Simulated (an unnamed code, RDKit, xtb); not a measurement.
# C5H7FOS: which of the isomers drawn lies lowest?, part 2 of 2

Which of a sample of isomers of C5H7FOS is the most stable in the gas at 298.15 K, and what are its properties? The sample is small against all isomers, and the most stable one of this formula need not be in it.

xtb, the unnamed code and PySCF; isolated molecules.

## (9) Energies at the top level

Each finalist gets a single point at CCSD(T)/def2-SVP + MP2/def2-TZVPP - MP2/def2-SVP.

c841a, CCSD(T)/def2-SVP:

input.yaml

```yaml
crystal:
  periodic: [false, false, false]
  atoms:
    - symbol: C
      position_ang: [-2.916693, 1.452334, 1.691840]
    - symbol: C
      position_ang: [-0.623178, -0.013910, 1.314089]
    - symbol: C
      position_ang: [0.669765, -0.299459, 1.594496]
    - symbol: C
      position_ang: [1.411924, -0.376190, 0.285581]
    - symbol: C
      position_ang: [0.396335, 0.256345, -0.680716]
    - symbol: F
      position_ang: [0.698769, 1.589983, -0.891589]
    - symbol: O
      position_ang: [-0.866622, 0.174897, -0.042751]
    - symbol: S
      position_ang: [-2.013266, 0.016892, 2.374472]
    - symbol: H
      position_ang: [-2.376420, 2.396613, 1.896822]
    - symbol: H
      position_ang: [-3.062646, 1.324775, 0.603650]
    - symbol: H
      position_ang: [-3.898514, 1.467585, 2.201155]
    - symbol: H
      position_ang: [1.087347, -0.462475, 2.593280]
    - symbol: H
      position_ang: [1.652187, -1.421764, -0.012162]
    - symbol: H
      position_ang: [2.356638, 0.204180, 0.260041]
    - symbol: H
      position_ang: [0.304416, -0.225419, -1.675866]
basis:
  gaussian:
    orbitals: def2-SVP
correlation:
  method: ccsd_t
  frozen_orbitals: {O: 1, F: 1, S: 5, C: 1, H: 0}
```

Launch:

```sh
$ dft run input.yaml --threads 4 --pin off --max-ram 7830MiB --events-out events.jsonl --progress --plain --runs-dir runs
```

The log of the run (excerpt; [...] marks lines left out):

```text
Warning: RAYON_NUM_THREADS=4 ignored (pool sized by the plan → 4); use --threads N
Functional definition: HF
  name "HF"
[...]
1513 factors; integrals over basis functions are off by at most 1.4e-3 eV
[...]
mean field -20811.35224928 eV, -764.8030887199 hartree, gradient 4.4e-6 eV, S^2 0.000000; 0 other end points of the search recorded, 0 dependent functions left out; unrestricted orbitals would lower it
12 core orbitals not correlated: weight in the atoms' cores, before any rotation towards them, 1.000 or more for the frozen orbitals, at most 0.000 for the correlated occupied ones
reference -20811.35224928 eV, -764.8030887199 hartree; 23, 23 occupied and 116, 116 virtual orbitals, 1513 factors
second order -31.83907806 eV of doubles, -0.00000000 eV of singles
cycle   1  -32.49541361 eV  change   -6.6e-1 eV  update   1.3e-1
[...]
cycle   9  -33.52747100 eV  change   -1.1e-6 eV  update   3.1e-5
perturbative correction -1.10496896 eV, -0.0406068602 hartree
Total energy: -20845.98468924 eV, -766.0758074136 hartree
```

It took 42 s on 4 threads of Arm Neoverse V1, shared host; peak memory 1.5 GiB.

## (10) c841a at MP2/def2-TZVPP

Changes to input.yaml since step 9:

```diff
@@ -35,5 +35,6 @@
   gaussian:
-    orbitals: def2-SVP
+    orbitals: def2-TZVPP
 correlation:
-  method: ccsd_t
+  method: mp2
   frozen_orbitals: {O: 1, F: 1, S: 5, C: 1, H: 0}
+total_charge: 0
```

Launch:

```sh
$ dft run input.yaml --threads 4 --pin off --max-ram 7830MiB --events-out events.jsonl --progress --plain --runs-dir runs
```

The log of the run:

```text
Warning: RAYON_NUM_THREADS=4 ignored (pool sized by the plan → 4); use --threads N
[... 2 set-up lines as earlier in the session ...]
  exchange = exact_x
  correlation = 0
2170 factors; integrals over basis functions are off by at most 1.1e-3 eV
mean field evaluation 1: about -20821.4758 eV, gradient 4.4e1 eV
mean field evaluation 2: about -20821.9612 eV, gradient 4.4e1 eV
mean field evaluation 4: about -20826.7901 eV, gradient 5.3e0 eV
mean field evaluation 8: about -20826.8957 eV, gradient 4.4e-1 eV
mean field evaluation 16: about -20826.8969 eV, gradient 1.4e-6 eV
mean field -20826.89691336 eV, -765.3743445881 hartree, gradient 1.4e-6 eV, S^2 0.000000; 0 other end points of the search recorded, 0 dependent functions left out; unrestricted orbitals would lower it
12 core orbitals not correlated: weight in the atoms' cores, before any rotation towards them, 1.000 or more for the frozen orbitals, at most 0.000 for the correlated occupied ones
reference -20826.89691336 eV, -765.3743445881 hartree; 23, 23 occupied and 322, 322 virtual orbitals, 2170 factors
second order -40.15229185 eV of doubles, -0.00000000 eV of singles
Total energy: -20867.04920521 eV, -766.8499140975 hartree
```

It took 12 s on 4 threads of Arm Neoverse V1, shared host; peak memory 1.4 GiB.

## (11) c006a at CCSD(T)/def2-SVP

input.yaml

```yaml
basis:
  gaussian:
    orbitals: def2-SVP
crystal:
  periodic: [false, false, false]
  atoms:
    - {symbol: C, position_ang: [-1.845456, -1.884414, 0.495154]}
    - {symbol: C, position_ang: [-1.048972, -0.803136, -0.205508]}
    - {symbol: C, position_ang: [0.406565, -0.525133, 0.239082]}
    - {symbol: C, position_ang: [0.908077, -0.452656, -1.210494]}
    - {symbol: C, position_ang: [-0.455045, -1.054551, -1.630808]}
    - {symbol: F, position_ang: [-1.096163, -0.438194, -2.680531]}
    - {symbol: O, position_ang: [0.933606, -0.495364, 1.326192]}
    - {symbol: S, position_ang: [-1.888003, 0.848342, -0.237602]}
    - {symbol: H, position_ang: [-1.315239, -2.858534, 0.439214]}
    - {symbol: H, position_ang: [-2.849077, -1.994776, 0.039367]}
    - {symbol: H, position_ang: [-1.971401, -1.632167, 1.566912]}
    - {symbol: H, position_ang: [-1.737448, 1.044461, 1.104117]}
    - {symbol: H, position_ang: [1.017343, 0.592135, -1.565245]}
    - {symbol: H, position_ang: [1.830764, -1.018889, -1.443311]}
    - {symbol: H, position_ang: [-0.400935, -2.144629, -1.843354]}
correlation:
  method: ccsd_t
  frozen_orbitals: {O: 1, F: 1, S: 5, C: 1, H: 0}
```

Launch:

```sh
$ dft run input.yaml --threads 4 --pin off --max-ram 7830MiB --events-out events.jsonl --progress --plain --runs-dir runs
```

The log of the run (excerpt; [...] marks lines left out):

```text
Warning: RAYON_NUM_THREADS=4 ignored (pool sized by the plan → 4); use --threads N
[... 2 set-up lines as earlier in the session ...]
[...]
1515 factors; integrals over basis functions are off by at most 1.3e-3 eV
[...]
mean field -20811.27305138 eV, -764.8001782509 hartree, gradient 2.3e-6 eV, S^2 0.000000; 0 other end points of the search recorded, 0 dependent functions left out
12 core orbitals not correlated: weight in the atoms' cores, before any rotation towards them, 1.000 or more for the frozen orbitals, at most 0.000 for the correlated occupied ones
reference -20811.27305138 eV, -764.8001782509 hartree; 23, 23 occupied and 116, 116 virtual orbitals, 1515 factors
second order -32.00953242 eV of doubles, -0.00000000 eV of singles
cycle   1  -32.57454751 eV  change   -5.7e-1 eV  update   1.4e-1
[...]
cycle   9  -33.65298594 eV  change   -3.8e-5 eV  update   4.0e-5
perturbative correction -1.11459656 eV, -0.0409606681 hartree
Total energy: -20846.04063389 eV, -766.0778633415 hartree
```

Run time: 42 s. Hardware: 4 threads of Arm Neoverse V1, shared host; peak memory 1.5 GiB.

For c841a, c053b the log finds that unrestricted Hartree-Fock orbitals lie lower, a sign to watch the closed-shell reference there.

## (12) Free energies and the winner

Energies in kcal/mol from c841a; G adds the thermal terms to the CCSD(T)/def2-SVP + MP2/def2-TZVPP - MP2/def2-SVP energy. The columns left of the relaxed level are at the tight-binding geometries.

| label | SMILES | spin | GFN2-xTB | HF/STO-3G | r2SCAN-D4/def2-SVP | PBE-D3(BJ)/def2-SVP | HF/def2-SVP | MP2/def2-SVP | CCSD(T)/def2-SVP + MP2/def2-TZVPP - MP2/def2-SVP | G | share at equilibrium | T1 |
| --- | --- | --- | --- | --- | --- | --- | --- | --- | --- | --- | --- | --- |
| c841a | CSC1=CC[C@H](F)O1 | singlet | 0.0 | 0.0 | 0.0 | 0.0 | 0.0 | 0.0 | 0.0 | 0.0 | 91.6 % | 0.012 |
| c053b | CSC1=CO[C@H](F)C1 | singlet | 0.8 | 2.6 | 0.7 | 1.3 | 1.9 | 1.7 | 1.2 | 1.5 | 7.1 % | 0.012 |
| c006a | C[C@@]1(S)C(=O)C[C@@H]1F | singlet | 8.5 | 20.3 | 1.6 | 1.1 | 1.8 | -2.1 | 4.3 | 2.5 | 1.3 % | 0.013 |
| c973b | CC(=O)[C@@]1(S)C[C@@H]1F | singlet | 15.1 | 40.1 | 5.9 | 5.7 | 5.8 | 2.0 | 10.8 | 8.1 | < 0.1 % | 0.013 |
| c234a | CC(=O)[C@@]1(S)C[C@H]1F | singlet | 16.0 | 39.8 | 7.5 | 7.1 | 7.1 | 3.2 | 12.1 | 9.3 | < 0.1 % | 0.013 |

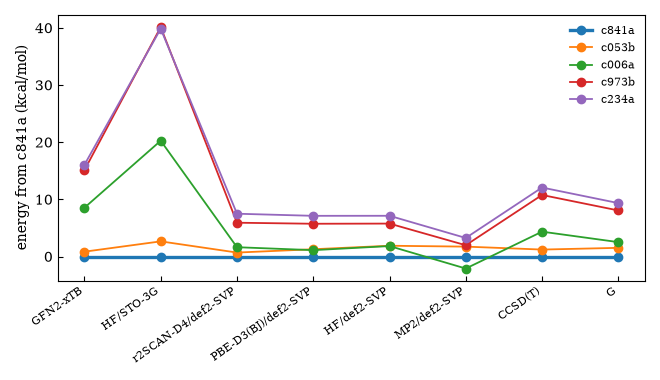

The finalists at each level, measured from c841a.

Lowest found: c841a, `CSC1=CC[C@H](F)O1`, a singlet. Bond lengths: C2–C3 1.353 Å, C3–C4 1.507 Å, C4–C5 1.538 Å, C5–F6 1.384 Å, C2–O7 1.391 Å, C5–O7 1.417 Å, C1–S8 1.828 Å, C2–S8 1.749 Å, C1–H9 1.107 Å, C1–H10 1.105 Å, C1–H11 1.106 Å, C3–H12 1.095 Å, C4–H13 1.113 Å, C4–H14 1.109 Å, C5–H15 1.109 Å. Some angles: C2–C3–C4 107.5°, C3–C2–O7 113.4°, C3–C2–S8 129.6°, O7–C2–S8 116.7°, C3–C4–C5 101.5°, C4–C5–F6 110.4°, C4–C5–O7 106.4°, F6–C5–O7 108.6°, C2–O7–C5 106.9°, C1–S8–C2 100.4°.

```xyz
15

C    -2.9167    1.4523    1.6918
C    -0.6232   -0.0139    1.3141
C     0.6698   -0.2995    1.5945
C     1.4119   -0.3762    0.2856
C     0.3963    0.2563   -0.6807
F     0.6988    1.5900   -0.8916
O    -0.8666    0.1749   -0.0428
S    -2.0133    0.0169    2.3745
H    -2.3764    2.3966    1.8968
H    -3.0626    1.3248    0.6037
H    -3.8985    1.4676    2.2012
H     1.0873   -0.4625    2.5933
H     1.6522   -1.4218   -0.0122
H     2.3566    0.2042    0.2600
H     0.3044   -0.2254   -1.6759
```

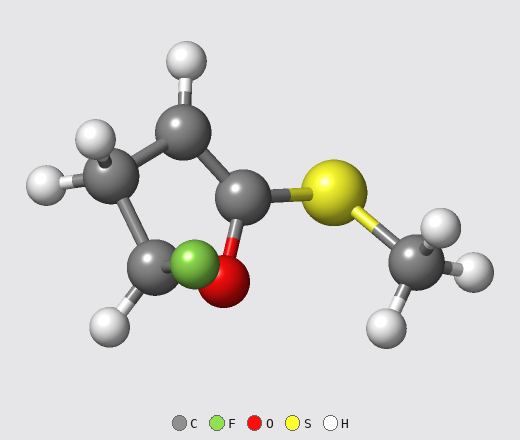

The lowest structure found, seen from a chosen angle (carbon grey, fluorine green, oxygen red, sulfur yellow, hydrogen white).

## (13) Outcome

The summary covers parts 1 to 2.

```
                                 quantity                                                                     value
                   lowest structure found                                                CSC1=CC[C@H](F)O1, singlet
                            next finalist                      CSC1=CO[C@H](F)C1, singlet, 1.5 kcal/mol higher in G
share at equilibrium, among the finalists                                                                    91.6 %
                                   funnel  36 starts, 33 minima at GFN2-xTB, 16 screening runs, 6 relaxed, 5 ranked
```

The search ends on `CSC1=CC[C@H](F)O1`. The margin, 1.5 kcal/mol, is modest. GFN2-xTB, HF/STO-3G, r2SCAN-D4/def2-SVP, PBE-D3(BJ)/def2-SVP and HF/def2-SVP already put its bonding pattern lowest among the structures in one piece; MP2/def2-SVP favours the singlet C[C@@]1(S)C(=O)C[C@@H]1F. 2 minima inside the window were never screened. Lowest found is not proven lowest: the search is finite, and each finalist counts with one conformer. Only 14 drawn patterns were tried, so whole families of isomers are missing, and the result ranks this sample alone. The lowest isomer need not be the one that is made and kept in a bottle, which depends on barriers.
